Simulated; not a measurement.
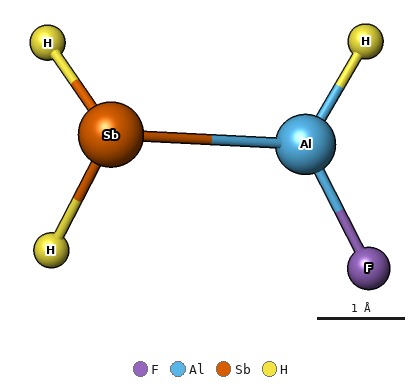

Fig. 1: The input geometry (ball-and-stick view, seen at a tilt). Sticks mark near contacts. Bond lengths as drawn: Al–F 1.61 Å, Al–H 1.47 Å, Al–Sb 2.54 Å and H–Sb 1.64 Å.

**Run report: AlSbH3F (charge +1), single-point calculation**

AlSbH3F, charge +1, multiplicity 2, computed with HF/STO-3G, UHF.

The geometry was optimised with HF/STO-3G.

### Input file
```yaml
crystal:
  periodic: [false, false, false]
  atoms:
    - {symbol: F, position_ang: [-1.194392, -1.621956, 1.194910]}
    - {symbol: Al, position_ang: [-0.354648, -1.087149, -0.069084]}
    - {symbol: Sb, position_ang: [1.144006, 0.941278, 0.228954]}
    - {symbol: H, position_ang: [-0.469465, -1.828960, -1.335992]}
    - {symbol: H, position_ang: [0.791641, 1.676673, -1.189925]}
    - {symbol: H, position_ang: [0.124959, 1.856313, 1.124937]}
basis:
  gaussian:
    orbitals: STO-3G
total_charge: 1
magnetization:
  spin_polarized: true
  initial_magnetization: 1
hamiltonian:
  xc: hf
```

Launch command:
```bash
dft run in.yaml --threads 1 --pin off --max-ram 3480MiB --events-out events.jsonl --progress --plain --runs-dir runs
```

### The program's output
```
Functional definition: HF
  name "HF"
  exchange = exact_x
  correlation = 0
479 factors; integrals over basis functions are off by at most 6.0e-5 eV
mean field evaluation 1: about -179320.1780 eV, gradient 1.8e1 eV
mean field evaluation 2: about -179320.1837 eV, gradient 1.8e1 eV
mean field evaluation 4: about -179323.9269 eV, gradient 1.7e0 eV
mean field evaluation 8: about -179324.0072 eV, gradient 1.6e-3 eV
mean field evaluation 16: about -179321.3945 eV, gradient 2.1e0 eV
mean field -179324.00440085 eV, -6590.0356115554 hartree, gradient 5.5e-5 eV, S^2 0.758367; 0 other end points of the search recorded, 0 dependent functions left out
reference -179324.00440085 eV, -6590.0356115554 hartree; 38, 37 occupied and 6, 7 virtual orbitals, 479 factors
Total energy: -179324.00440085 eV, -6590.0356115554 hartree
```

### Summary

| quantity | value |
| --- | --- |
| outcome | converged |
| total energy | −6590.035612 hartree |
| basis functions | 44 |
| ⟨S²⟩ | 0.758 |
| SCF solution under orbital rotations | stable |
| hardware | 1 thread of Arm Neoverse V2, 24 GiB of memory available, shared host |
| wall time | 0.7 s |
| peak memory | 0.11 GiB |
